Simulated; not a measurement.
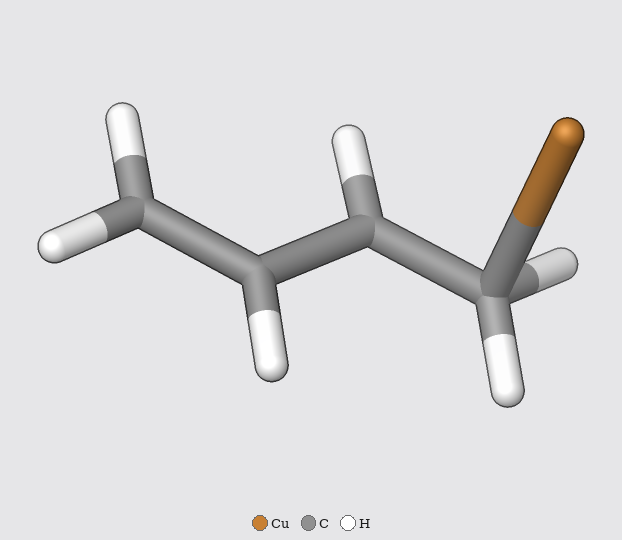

Charge +1, singlet. Geometry: a pair of rigid molecules at a changed separation. Other spin states may lie lower. Method: RKS r2SCAN-D4/def2-TZVPPD.

What is the dispersion correction?

Answer. −5.6 kJ/mol.

The r2SCAN-D4/def2-TZVPPD run behind this (11 atoms in its input) took 3 s on one NVIDIA H100 GPU, with 2 threads (processor not recorded). The GPU was shared with other jobs. The program was a development build.
